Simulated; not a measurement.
**CH₆BGa: density, localisation and related maps**

Input

```
crystal:
  periodic: [false, false, false]
  atoms:
    - {symbol: C, position_ang: [-0.479958, -0.545352, 0.475433]}
    - {symbol: B, position_ang: [-0.394153, 0.842121, -0.367074]}
    - {symbol: Ga, position_ang: [-1.100160, 2.030481, 1.451847]}
    - {symbol: H, position_ang: [0.510726, -1.027061, 0.505662]}
    - {symbol: H, position_ang: [-1.522262, 1.453663, -0.373795]}
    - {symbol: H, position_ang: [0.377559, 1.690126, 0.209120]}
    - {symbol: H, position_ang: [-0.812430, -0.489097, 1.535985]}
    - {symbol: H, position_ang: [-0.030120, 0.762162, -1.521064]}
    - {symbol: H, position_ang: [-1.183443, -1.237974, -0.014255]}
basis:
  gaussian: {orbitals: def2-TZVPD}
hamiltonian: {xc: pbe0}
output: {forces: true, orbitals: {seedname: orbitals}}
```

Run with:

```sh
dft run input.yaml --threads 2 --pin off --max-ram 4350MiB --events-out events.jsonl --progress --plain --runs-dir runs
```

Geometry: B3LYP-D3(BJ)/def2-SVP.

Computed with isolated molecule in a Gaussian basis; Kohn-Sham density functional theory, functional PBE0.

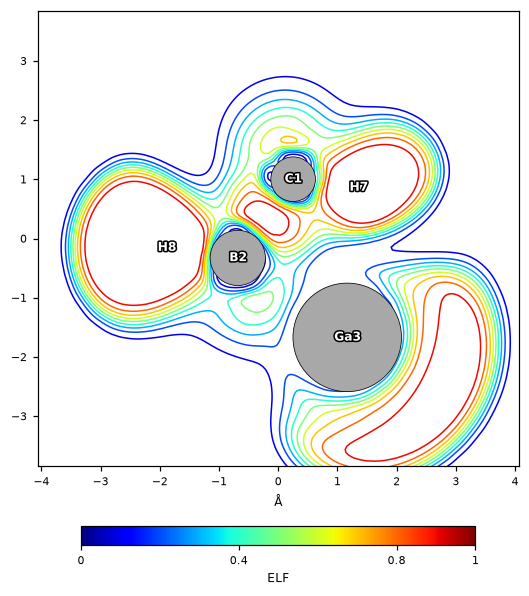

Figure 1. Electron localisation function on the plane of atoms B2, C1 and H7. Grey discs cover the atomic cores.

### Interpret the plot.

- Atoms in the plane: C, B, Ga and H.
- C–B (1.63 Å): the ELF peaks at about 0.95 between the atoms, as expected for a covalent bond.
- Ga–B (2.28 Å): the ELF is about 0.25 at the midpoint.
- C–H (1.11 Å): the ELF climbs to about 1 towards the hydrogen, as it does in any bond to H: an ordinary covalent bond to hydrogen.
- B–H (1.21 Å): the ELF climbs to about 1 towards the hydrogen (a covalent bond by its length).

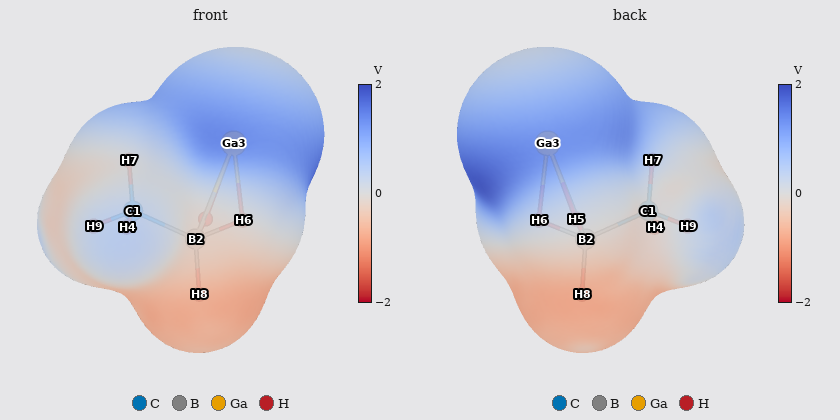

Figure 2. The electrostatic potential painted on the density surface at 0.002 e/bohr³, seen from the front and from behind; the colour scale runs from red (negative) to blue (positive).

### Which sites attract a positive test charge, and which a negative one?

A positive charge is drawn to the negative regions and a negative charge to the positive ones. The most negative region (about −0.8 V, or −18 kcal/mol for a unit charge) lies over H8, the most positive (about +1.8 V, or +42 kcal/mol for a unit charge) over Ga3.

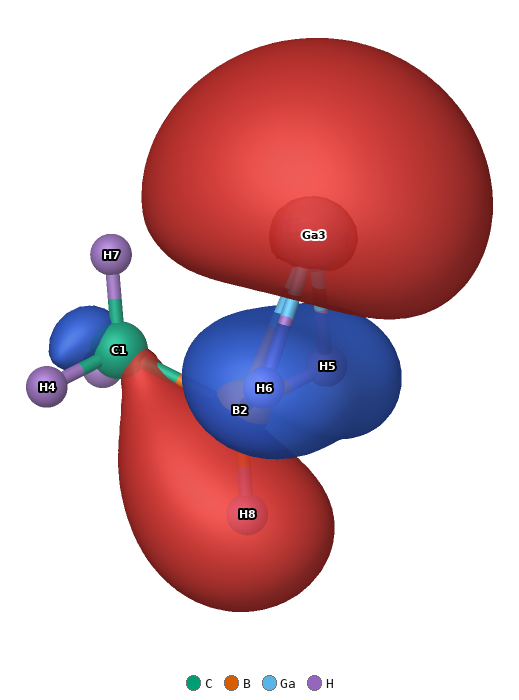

Figure 3. The HOMO at ±0.06 Å⁻³ᐟ² (blue and red are the two phases), seen at a tilt.

### Where does this orbital lie, and at what energy?

Its weight (Hirshfeld) is mainly on Ga3 (about 60 %), B2 (about 15 %) and H8 (about 10 %). Its energy is −7.39 eV.

Cost: the run behind this (9 atoms in its input) took 5.1 s of wall time on 2 threads of Arm Neoverse V1. The host was shared with other jobs. The program was a development build.
